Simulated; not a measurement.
# IrSe3: a trial structure relaxed, part 2 of 2

Aim: relax IrSe3 from this start, ReO3 type (Pm-3m, No. 221), and see where it ends.

DFT PBE, scalar-relativistic, plane waves, PAW.

**3. Relaxing cell and atoms**

Input file input.yaml:

```yaml
crystal:
  lattice:
    - [4.8762879869, 0.0, 0.0]
    - [0.0, 4.8762879869, 0.0]
    - [0.0, 0.0, 4.8762879869]
  atoms:
    - { symbol: Ir, position: [0.0, 0.0, 0.0] }
    - { symbol: Se, position: [0.5, 0.0, 0.0] }
    - { symbol: Se, position: [0.0, 0.5, 0.0] }
    - { symbol: Se, position: [0.0, 0.0, 0.5] }
basis:
  ecutwfc: 420
kpoints:
  mp_grid: { grid: [10, 10, 10] }
hamiltonian:
  xc: pbe
scf:
  occupations: { method: gaussian, width: 0.1 }
output:
  forces: true
  stress: true
  eigenvalues: true
relax:
  adjacent_minimum: "off"
  f_tol: 0.01
  max_steps: 80
  cell: { stress_tol: 0.05 }
```

Run with:

```console
> dft run input.yaml --threads 1 --pin off --max-ram 2560MiB --backend cpu --events-out ev --progress --plain --runs-dir out
```

Output:

```text
Warning: RAYON_NUM_THREADS=1 ignored (pool sized by the plan → 1); use --threads N
Engine: dft, aarch64-unknown-linux-gnu
Pseudopotentials: kind: paw
Pseudopotential: Ir, paw, valence charge 17, recommended cutoff 420 eV (normal), Ir.paw
Pseudopotential: Se, paw, valence charge 16, recommended cutoff 420 eV (normal), Se.paw
Functional definition: PBE
  parameter kappa = 0.804
  parameter beta = 0.06672455060314922
  exchange = pbe_x(kappa = kappa, mu = beta*pi^2/3)
  correlation = pbe_c(beta = beta)
Crystal: 4 atoms, lattice volume = 115.949 Å³
Basis set: ecut = 420 eV, 2301 PW (Γ), exchange–correlation on 72×72×72 points (8 copies of the dense FFT grid, shifted against one another)
Bands: 39, of which v1, the nominal top of the filled ones, is band 33 counted from 1 (32 counted from 0)
Symmetry: 48 space group operations
Space group: Pm-3m (ITA 221), of the structure as read, at distance tolerance 4.9e-5 Å
k-points: 56 of 1000
Non-local potential: Ir, projectors of the file, l = 0: 3, l = 1: 2, l = 2: 2, l = 3: 1
Non-local potential: Se, projectors of the file, l = 0: 2, l = 1: 2, l = 2: 3, l = 3: 1
PAW form: soft (Blöchl's): semilocal exchange-correlation on the pseudo side does not see the compensation charge
PAW one-centre angular grid: Ir, 590 points (default); XC on 64 Gauss nodes
PAW one-centre angular grid: Se, 590 points (default); XC on 64 Gauss nodes
Initial density: superposition of atomic densities (neutral atoms: chi_scale 0, normalization atom), corrected by the library's trained network
Initial wavefunctions: pseudopotential atomic-orbital guess
Functional: x = pbe(κ = 0.804, μ = 0.2195149727645171), c = pbe(β = 0.06672455060314922)
SCF iter   1: F=—  HF=-28339.725995 eV  |F-HF|=—  |Δ(HF+E_count)|=         —  Δρ=1.24e-2  dr2=3.90e-1  ethr=1.77e-3  ⟨swp⟩=6.0  Hψ=8193  notcnv=0  defer=3
preconditioner: auto → LDOS  [metal: Δε(μ)=0.006 eV  Ē_g=8.976 eV  σ=0.100 eV  W_gap=0.03  n_scr=26 (ndim 8)  ℏωp=17.9 eV  f_vac=0.231  D(μ)=5.01/eV (n_scr^D=32)  β→1.0]
SCF iter   2: F=—  HF=-28339.693490 eV  |F-HF|=—  |Δ(HF+E_count)|=   3.25e-2  Δρ=3.58e-3  dr2=2.47e-2  ethr=6.01e-4  ⟨swp⟩=2.0  Hψ=2890  notcnv=0  defer=36
SCF iter   3: F=—  HF=-28339.692995 eV  |F-HF|=—  |Δ(HF+E_count)|=   4.95e-4  Δρ=1.55e-3  dr2=3.85e-3  ethr=3.81e-5  ⟨swp⟩=2.2  Hψ=3055  notcnv=0  defer=36
SCF iter   4: F=—  HF=-28339.692473 eV  |F-HF|=—  |Δ(HF+E_count)|=   5.22e-4  Δρ=1.87e-4  dr2=6.01e-5  ethr=5.93e-6  ⟨swp⟩=2.3  Hψ=3959  notcnv=0  defer=36
SCF iter   5: F=—  HF=-28339.692511 eV  |F-HF|=—  |Δ(HF+E_count)|=   3.88e-5  Δρ=9.76e-5  dr2=1.93e-5  ethr=9.25e-8  ⟨swp⟩=2.0  Hψ=3849  notcnv=0  defer=36
SCF iter   6: F=—  HF=-28339.692507 eV  |F-HF|=—  |Δ(HF+E_count)|=   3.93e-6  Δρ=2.95e-5  dr2=1.02e-6  ethr=2.98e-8  ⟨swp⟩=2.0  Hψ=3747  notcnv=0  defer=36
SCF iter   7: F=-28339.692508 eV  HF=-28339.692508 eV  |F-HF|=5.48e-8  |Δ(HF+E_count)|=   5.11e-7  Δρ=6.39e-6  dr2=7.54e-8  ethr=1.54e-10  ⟨swp⟩=8.7  Hψ=9668  notcnv=0
SCF 1 converged in 7 iterations: F = -28339.692508 eV  dr2 = 7.54e-8
relax step   1: F+E_penalty+E_count = -28339.69250786 eV  Δ(F+E_penalty+E_count) = +0.000e0 eV  max|allowed force component| = 5.719e-30 eV/Å  Δτ_max = 0.0000 Å  P = +3.375 GPa  Ω = 115.949 Å³  (7 SCF iters, dr2 threshold 1.00e-7 eV, accepted)
Crystal: 4 atoms, lattice volume = 123.426 Å³
Basis set: ecut = 420 eV, 2469 PW (Γ), exchange–correlation on 72×72×72 points (8 copies of the dense FFT grid, shifted against one another)
Initial density: handed on by an earlier stage of this run
Initial wavefunctions: those handed on with the density
iter 1 solved again at ethr=1.17e-4 eV; its pass at ethr=3.10e-3 eV (dr2=7.62e-2 eV) is discarded
SCF iter   1: F=—  HF=-28339.752005 eV  |F-HF|=—  |Δ(HF+E_count)|=         —  Δρ=4.91e-3  dr2=7.41e-2  ethr=1.17e-4  ⟨swp⟩=1.1  Hψ=9909  notcnv=0
preconditioner: auto → LDOS  [metal: Δε(μ)=0.004 eV  Ē_g=8.649 eV  σ=0.100 eV  W_gap=0.02  n_scr=26 (ndim 8)  ℏωp=17.4 eV  f_vac=0.248  D(μ)=5.95/eV (n_scr^D=56)  β→1.0]
SCF iter   2: F=—  HF=-28339.745143 eV  |F-HF|=—  |Δ(HF+E_count)|=   6.86e-3  Δρ=2.17e-3  dr2=1.13e-2  ethr=1.14e-4  ⟨swp⟩=1.7  Hψ=2221  notcnv=0
SCF iter   3: F=—  HF=-28339.744632 eV  |F-HF|=—  |Δ(HF+E_count)|=   5.11e-4  Δρ=2.39e-4  dr2=1.24e-4  ethr=1.74e-5  ⟨swp⟩=1.4  Hψ=2237  notcnv=0
SCF iter   4: F=—  HF=-28339.744610 eV  |F-HF|=—  |Δ(HF+E_count)|=   2.17e-5  Δρ=9.36e-5  dr2=1.31e-5  ethr=1.91e-7  ⟨swp⟩=2.0  Hψ=4015  notcnv=0
SCF iter   5: F=—  HF=-28339.744609 eV  |F-HF|=—  |Δ(HF+E_count)|=   1.69e-6  Δρ=3.43e-5  dr2=1.76e-6  ethr=2.02e-8  ⟨swp⟩=2.0  Hψ=3793  notcnv=0
SCF iter   6: F=—  HF=-28339.744609 eV  |F-HF|=—  |Δ(HF+E_count)|=   2.84e-7  Δρ=1.87e-5  dr2=7.37e-7  ethr=6.15e-10  ⟨swp⟩=6.0  Hψ=9475  notcnv=0
SCF iter   7: F=-28339.744609 eV  HF=-28339.744609 eV  |F-HF|=2.16e-8  |Δ(HF+E_count)|=   8.55e-8  Δρ=3.87e-6  dr2=3.35e-8  ethr=6.15e-10  ⟨swp⟩=4.4  Hψ=8198  notcnv=0
SCF 2 converged in 7 iterations: F = -28339.744609 eV  dr2 = 3.35e-8
relax step   2: F+E_penalty+E_count = -28339.74460883 eV  Δ(F+E_penalty+E_count) = -5.210e-2 eV  max|allowed force component| = 8.809e-30 eV/Å  Δτ_max = 0.0000 Å  P = -0.859 GPa  Ω = 123.426 Å³  energy of the carried Pulay correction = -7.052e-4 eV  (7 SCF iters, dr2 threshold 4.00e-7 eV, accepted)
Crystal: 4 atoms, lattice volume = 121.832 Å³
Basis set: ecut = 420 eV, 2373 PW (Γ), exchange–correlation on 72×72×72 points (8 copies of the dense FFT grid, shifted against one another)
iter 1 solved again at ethr=5.22e-6 eV; its pass at ethr=3.10e-3 eV (dr2=3.40e-3 eV) is discarded
SCF iter   1: F=—  HF=-28339.749756 eV  |F-HF|=—  |Δ(HF+E_count)|=         —  Δρ=9.58e-4  dr2=2.76e-3  ethr=5.22e-6  ⟨swp⟩=2.0  Hψ=9633  notcnv=0
preconditioner: auto → LDOS  [metal: Δε(μ)=0.048 eV  Ē_g=8.741 eV  σ=0.100 eV  W_gap=0.26  n_scr=26 (ndim 8)  ℏωp=17.5 eV  f_vac=0.238  D(μ)=5.61/eV (n_scr^D=56)  β→1.0]
SCF iter   2: F=—  HF=-28339.749486 eV  |F-HF|=—  |Δ(HF+E_count)|=   2.70e-4  Δρ=3.79e-4  dr2=3.37e-4  ethr=4.24e-6  ⟨swp⟩=1.0  Hψ=2184  notcnv=0
SCF iter   3: F=—  HF=-28339.749477 eV  |F-HF|=—  |Δ(HF+E_count)|=   9.54e-6  Δρ=7.57e-5  dr2=9.94e-6  ethr=5.19e-7  ⟨swp⟩=2.7  Hψ=3759  notcnv=0
SCF iter   4: F=—  HF=-28339.749470 eV  |F-HF|=—  |Δ(HF+E_count)|=   6.49e-6  Δρ=1.73e-5  dr2=7.82e-7  ethr=1.53e-8  ⟨swp⟩=2.0  Hψ=3791  notcnv=0
SCF iter   5: F=-28339.749471 eV  HF=-28339.749471 eV  |F-HF|=1.87e-8  |Δ(HF+E_count)|=   2.06e-7  Δρ=6.80e-6  dr2=8.59e-8  ethr=6.15e-10  ⟨swp⟩=5.6  Hψ=9360  notcnv=0
SCF 3 converged in 5 iterations: F = -28339.749471 eV  dr2 = 8.59e-8
relax step   3: F+E_penalty+E_count = -28339.74947064 eV  Δ(F+E_penalty+E_count) = -4.862e-3 eV  max|allowed force component| = 2.634e-30 eV/Å  Δτ_max = 0.0000 Å  P = -0.079 GPa  Ω = 121.832 Å³  energy of the carried Pulay correction = -5.586e-4 eV  (5 SCF iters, dr2 threshold 4.00e-7 eV, accepted)
Crystal: 4 atoms, lattice volume = 121.673 Å³
iter 1 solved again at ethr=5.80e-8 eV; its pass at ethr=3.10e-3 eV (dr2=3.77e-5 eV) is discarded
SCF iter   1: F=—  HF=-28339.749532 eV  |F-HF|=—  |Δ(HF+E_count)|=         —  Δρ=9.61e-5  dr2=2.83e-5  ethr=5.80e-8  ⟨swp⟩=2.0  Hψ=9413  notcnv=0
preconditioner: auto → LDOS  [metal: Δε(μ)=0.043 eV  Ē_g=8.745 eV  σ=0.100 eV  W_gap=0.23  n_scr=26 (ndim 8)  ℏωp=17.5 eV  f_vac=0.238  D(μ)=5.62/eV (n_scr^D=56)  β→1.0]
SCF iter   2: F=—  HF=-28339.749526 eV  |F-HF|=—  |Δ(HF+E_count)|=   6.69e-6  Δρ=3.90e-5  dr2=3.74e-6  ethr=4.36e-8  ⟨swp⟩=1.0  Hψ=2184  notcnv=0
SCF iter   3: F=—  HF=-28339.749524 eV  |F-HF|=—  |Δ(HF+E_count)|=   1.91e-6  Δρ=8.92e-6  dr2=1.56e-7  ethr=5.75e-9  ⟨swp⟩=2.6  Hψ=3813  notcnv=0
SCF iter   4: F=-28339.749524 eV  HF=-28339.749524 eV  |F-HF|=4.01e-9  |Δ(HF+E_count)|=   1.53e-7  Δρ=1.97e-6  dr2=7.92e-9  ethr=2.41e-11  ⟨swp⟩=5.3  Hψ=9071  notcnv=0
SCF 4 converged in 4 iterations: F = -28339.749524 eV  dr2 = 7.92e-9
relax step   4: F+E_penalty+E_count = -28339.74952368 eV  Δ(F+E_penalty+E_count) = -5.303e-5 eV  max|allowed force component| = 5.128e-30 eV/Å  Δτ_max = 0.0000 Å  P = +0.002 GPa  Ω = 121.673 Å³  energy of the carried Pulay correction = -5.438e-4 eV  (4 SCF iters, dr2 threshold 1.57e-8 eV, accepted)
Initial wavefunctions: pseudopotential atomic-orbital guess (no wavefunctions were taken with the density)
iter 1 solved again at ethr=1.93e-7 eV; its pass at ethr=3.10e-3 eV (dr2=1.26e-4 eV) is discarded
SCF iter   1: F=—  HF=-28339.736969 eV  |F-HF|=—  |Δ(HF+E_count)|=         —  Δρ=5.95e-4  dr2=2.90e-5  ethr=1.93e-7  ⟨swp⟩=3.1  Hψ=13264  notcnv=0
preconditioner: auto → LDOS  [metal: Δε(μ)=0.042 eV  Ē_g=8.727 eV  σ=0.100 eV  W_gap=0.23  n_scr=26 (ndim 8)  ℏωp=17.5 eV  f_vac=0.238  D(μ)=5.61/eV (n_scr^D=56)  β→1.0]
SCF iter   2: F=—  HF=-28339.749945 eV  |F-HF|=—  |Δ(HF+E_count)|=   1.30e-2  Δρ=6.34e-5  dr2=1.23e-5  ethr=4.46e-8  ⟨swp⟩=4.0  Hψ=3743  notcnv=0
SCF iter   3: F=—  HF=-28339.749872 eV  |F-HF|=—  |Δ(HF+E_count)|=   7.24e-5  Δρ=4.31e-5  dr2=2.80e-6  ethr=1.90e-8  ⟨swp⟩=2.0  Hψ=2668  notcnv=0
SCF iter   4: F=—  HF=-28339.749976 eV  |F-HF|=—  |Δ(HF+E_count)|=   1.03e-4  Δρ=1.27e-5  dr2=3.63e-7  ethr=4.30e-9  ⟨swp⟩=2.3  Hψ=3796  notcnv=0
SCF iter   5: F=—  HF=-28339.749974 eV  |F-HF|=—  |Δ(HF+E_count)|=   1.33e-6  Δρ=5.23e-6  dr2=1.73e-8  ethr=5.58e-10  ⟨swp⟩=2.0  Hψ=3791  notcnv=0
SCF iter   6: F=—  HF=-28339.749976 eV  |F-HF|=—  |Δ(HF+E_count)|=   1.89e-6  Δρ=1.28e-6  dr2=4.04e-9  ethr=2.66e-11  ⟨swp⟩=2.9  Hψ=4012  notcnv=0
SCF iter   7: F=—  HF=-28339.749976 eV  |F-HF|=—  |Δ(HF+E_count)|=   2.47e-9  Δρ=5.01e-7  dr2=6.75e-10  ethr=6.22e-12  ⟨swp⟩=2.4  Hψ=3077  notcnv=0
SCF iter   8: F=-28339.749976 eV  HF=-28339.749976 eV  |F-HF|=0.00e0  |Δ(HF+E_count)|=  8.51e-10  Δρ=7.08e-8  dr2=1.11e-11  ethr=1.00e-12  ⟨swp⟩=3.0  Hψ=8424  notcnv=0
the search or the solves at the SCF's close seem to have found levels that the self-consistency loop had missed (the run counts 1). By its estimate they hold under 1e-12 electrons; where the run keeps them, the occupations were computed again with them
SCF 5 converged in 8 iterations: F = -28339.749976 eV  dr2 = 1.11e-11
relax step   5: F+E_penalty+E_count = -28339.74997619 eV  Δ(F+E_penalty+E_count) = -4.525e-4 eV  max|allowed force component| = 2.523e-30 eV/Å  Δτ_max = 0.0000 Å  P = -0.003 GPa  Ω = 121.673 Å³  stress off target by 2.88e-3 GPa  SCF on the basis re-selected at this cell (its energy is not comparable with the rows above)  (8 SCF iters)
basis re-selected at this cell: Δ(F+E_penalty+E_count) = -4.525e-4 eV, ΔP = -0.005 GPa vs the last step (what re-selecting the basis moved, of the pressure what is left beyond the Pulay correction that the steps carried, after the strain that the cell walked since its last selection, with what the two solves' SCF thresholds leave and, on support functions, any second-order correction that the steps lacked; it is no measure of the basis error at this ecutwfc). This SCF's stress stands 2.88e-3 GPa from its target on what of the cell is left free (relax.cell.stress_tol is 5.00e-2 GPa) and its largest allowed force component is 2.52e-30 eV/Å (relax.f_tol is 1.00e-2 eV/Å): within both
SCF converged after 8 iterations
Free energy (F): -28339.749976 eV
Harris-Foulkes:  -28339.749976 eV  (|F-HF|=0.00e0)
Internal energy: -28339.721874 eV  (E = F + TS)
E sigma→0 (E₀):  -28339.735925 eV
Entropy (-TS):   -0.028103 eV (-7.026 meV/atom)
Fermi energy:    6.088155 eV
--- Per-component energies (eV) ---
  E_band       = -1652.016491
  E_kinetic    = 973.631296
  E_local      = -11618.153950  (includes V_loc(G=0)·N_el)
  E_nonlocal   = -1709.488507
  E_hartree    = 5435.239847
  E_xc         = -575.418220
  E_vxc        = -587.586587  (∫ρ·V_xc dr)
  E_paw        = -14960.498310  (= ΣΔE_a)
  E_vpaw       = 419.103244  (= ΣTr[D̂ρ^β])
  E_aug_tail   = -0.001702  (compensation charges beyond the density's cutoff)
  E_ewald      = -5885.032327
  E_smearing   = -0.028103  (= −TS)
  E_closure    = 0.000000  (closes the sum)
  Σ components = -28339.749976   (vs F -28339.749976, Δ=0.00e0)
--- Forces (eV/Å), atoms counted from 1 ---
  atom   1  Ir    -0.00000000    -0.00000000    -0.00000000
  atom   2  Se     0.00000000    -0.00000000     0.00000000
  atom   3  Se    -0.00000000     0.00000000    -0.00000000
  atom   4  Se    -0.00000000    -0.00000000    -0.00000000
  max |Σ_I F_I| component: 3.58e-30 eV/Å
--- Stress (GPa, compression-positive) ---
       -0.002876      -0.000000      -0.000000
       -0.000000      -0.002876      -0.000000
       -0.000000      -0.000000      -0.002876
  P = ⅓ Tr σ = -0.0029 GPa (-0.029 kbar)
--- Band table (eV; the first three rows and the last of 56) ---
  k-point 0: bands = ["-86.1824", "-43.1096", "-43.1096", "-43.1096", "-41.7340", "-41.7333", "-41.7333", "-41.6972", "-41.6972", "-41.6972", "-41.6943", "-41.6943", "-41.6943", "-41.6216", "-41.6216", "-41.6216", "-41.6213", "-41.6213", "-41.6201", "-7.8269", "-6.3486", "-6.3486", "2.1413", "2.1413", "2.1413", "3.3931", "3.3931", "3.3931", "4.7897", "4.7897", "5.3303", "5.3303", "5.3303", "5.9211", "5.9211", "5.9211", "7.9794", "10.9616", "13.1609"]
  k-point 1: bands = ["-86.1824", "-43.1112", "-43.1096", "-43.1096", "-41.7338", "-41.7333", "-41.7317", "-41.6972", "-41.6971", "-41.6971", "-41.6944", "-41.6944", "-41.6943", "-41.6216", "-41.6216", "-41.6216", "-41.6213", "-41.6213", "-41.6201", "-7.7920", "-6.3524", "-6.3469", "1.8728", "2.1533", "2.1533", "3.3093", "3.3093", "3.3943", "4.6713", "4.7901", "5.2886", "5.4098", "5.4098", "5.9517", "5.9517", "6.0516", "8.3182", "11.1526", "13.2082"]
  k-point 2: bands = ["-86.1824", "-43.1155", "-43.1098", "-43.1098", "-41.7338", "-41.7333", "-41.7269", "-41.6972", "-41.6968", "-41.6968", "-41.6945", "-41.6945", "-41.6944", "-41.6216", "-41.6216", "-41.6216", "-41.6213", "-41.6212", "-41.6202", "-7.6963", "-6.3650", "-6.3425", "1.2769", "2.1896", "2.1896", "3.1121", "3.1121", "3.3972", "4.4467", "4.7915", "5.1832", "5.5604", "5.5604", "6.0637", "6.0637", "6.2192", "9.2459", "11.6672", "13.3440"]
  k-point 55: bands = ["-86.1825", "-43.1275", "-43.1275", "-43.1275", "-41.7153", "-41.7153", "-41.7153", "-41.6955", "-41.6955", "-41.6955", "-41.6940", "-41.6940", "-41.6940", "-41.6220", "-41.6214", "-41.6214", "-41.6209", "-41.6209", "-41.6209", "-6.3493", "-6.3493", "-6.3493", "-1.1582", "0.5190", "0.5190", "1.4339", "1.4339", "1.4339", "6.0815", "6.0815", "6.0815", "6.7671", "6.7671", "6.7671", "10.7851", "11.4437", "11.4437", "12.5055", "12.5055"]
--- Relaxed structure (4 steps of the walk, 4 accepted, 1 SCFs on fresh bases) ---
  F+E_penalty+E_count = -28339.74997619 eV   max|allowed force component| = 2.523e-30 eV/Å   (the final SCF, on the basis selected at the relaxed cell)
  cell:  # Å, volume = 121.6726 Å³
    - [4.9552346071043125, -8.9876730738071e-34, 5.135813185032629e-34]
    - [8.9876730738071e-34, 4.9552346071043125, 5.135813185032629e-34]
    - [5.135813185032629e-34, 5.135813185032629e-34, 4.9552346071043125]
  atoms:
    - { symbol: Ir, position: [2.1749187903046883e-48, -4.5836998161260084e-48, 2.806346826199599e-49] }
    - { symbol: Se, position: [0.5, -3.827399064852024e-48, 1.0263416486754031e-48] }
    - { symbol: Se, position: [-5.398984714386235e-48, 0.5, -1.967154826627856e-48] }
    - { symbol: Se, position: [1.9885369443085936e-48, 8.146586836361012e-48, 0.5] }
```

Run time: 69 s. Hardware: 1 thread of Arm Neoverse V2, shared host; peak memory 0.51 GiB.

The steps of the relaxation:

```
step  E - E(step 1) (eV/cell)  largest force component (eV/Å)  pressure (GPa)  volume (Å³)
   1                   0.0000                          0.0000            3.37       115.95
   2                  -0.0521                          0.0000           -0.86       123.43
   3                  -0.0570                          0.0000           -0.08       121.83
   4                  -0.0570                          0.0000            0.00       121.67
   5                  -0.0575                          0.0000            0.00       121.67
```

Step 1 is the start. Step 5 repeats the geometry before it on a plane-wave basis chosen anew for that cell, so its energy need not be comparable with the rows above.

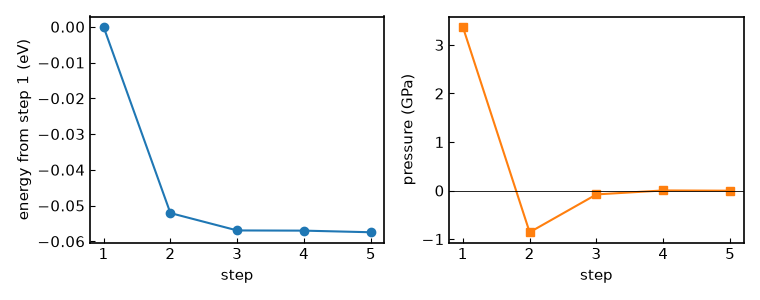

Energy and pressure along the relaxation.

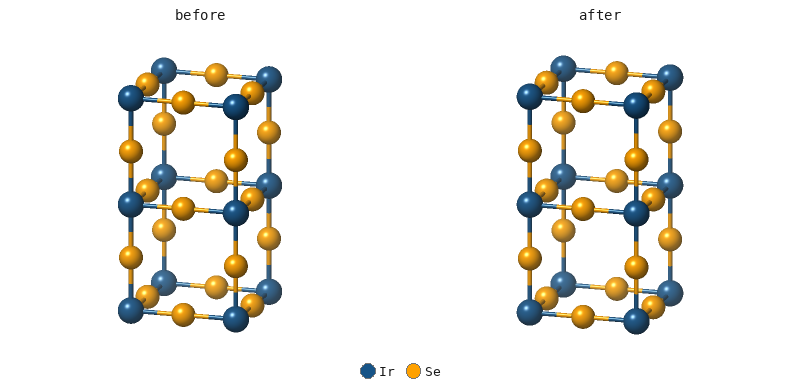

Before and after, at one scale. The change is too small to see at this scale.

|  | before | after | change |
| --- | --- | --- | --- |
| a (Å) | 4.876 | 4.955 | +1.6 % |
| b (Å) | 4.876 | 4.955 | +1.6 % |
| c (Å) | 4.876 | 4.955 | +1.6 % |
| volume (Å³/atom) | 28.99 | 30.42 | +4.9 % |
| shortest distance (Å) | 2.438 | 2.478 | +1.6 % |
| space group (0.01 Å) | Pm-3m | Pm-3m | same |

The run keeps the 48 symmetry operations of the start, so it could not have lowered the symmetry.

**4. Results**

This closing draws on all 2 parts. Changes of volume or cell count from the first structure of part 1.

Formation energies count from the elements, computed with the same settings in runs not shown here.

```
                          quantity                                                                      value
                              cell  a = 4.955 Å, b = 4.955 Å, c = 4.955 Å, α = 90.00°, β = 90.00°, γ = 90.00°
                       space group                                                            Pm-3m (No. 221)
                            volume                                                              30.42 Å³/atom
                   gap on the mesh                                                               none (metal)
formation energy from the elements                                                             +0.704 eV/atom
```

**Reading.** The space group stayed Pm-3m, and from the first guess the volume went from 28.99 to 30.42 Å³/atom. The formation energy of +0.70 eV/atom is positive, so the elements lie lower than this structure; another structure of the compound can lie lower. Spin-orbit coupling is left out for Ir. A spin-polarised run here lost its starting moments, which speaks against magnetism, though one start doesn't rule it out.
